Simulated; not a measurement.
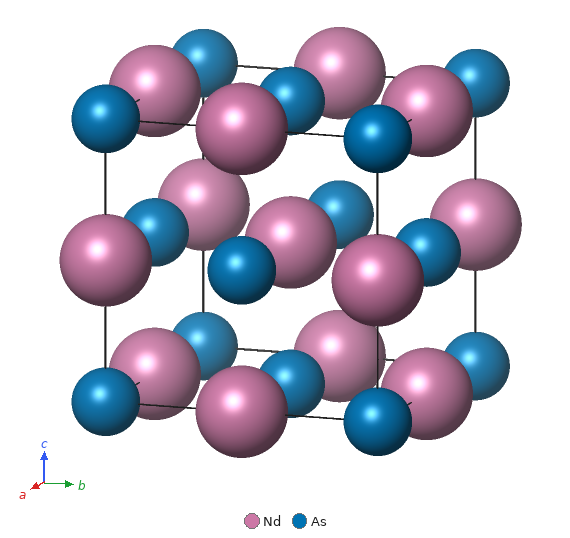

Crystal structure, spheres-only style, seen slightly off an axis. The outline marks the conventional unit cell.

What is the formula unit?

Answer. NdAs. The cell holds 4 Nd, 4 As, counting shared atoms by their share.

What are the crystal system and the lattice centring?

Answer. Face-centred cubic.

What is the Hermann-Mauguin symbol of the space group?

Answer. Fm-3m (No. 225), with Nd on 4b and As on 4a.

What structure family is shown?

Answer. Rock salt (NaCl type).

The structure was taken from a structure type known for this compound. Earlier steps of the study, as a rule a relaxation of our own, may have changed the cell and positions, so they can lie some per cent off the listed ones. It was run through an electronic-structure code as a DFT input.

The PBEsol+U single point behind this (4 atoms in its input) took 1.9 min of wall time on 4 threads of Arm Neoverse V1, with a peak memory of 1.9 GiB. The host was shared, and the program was a development build.
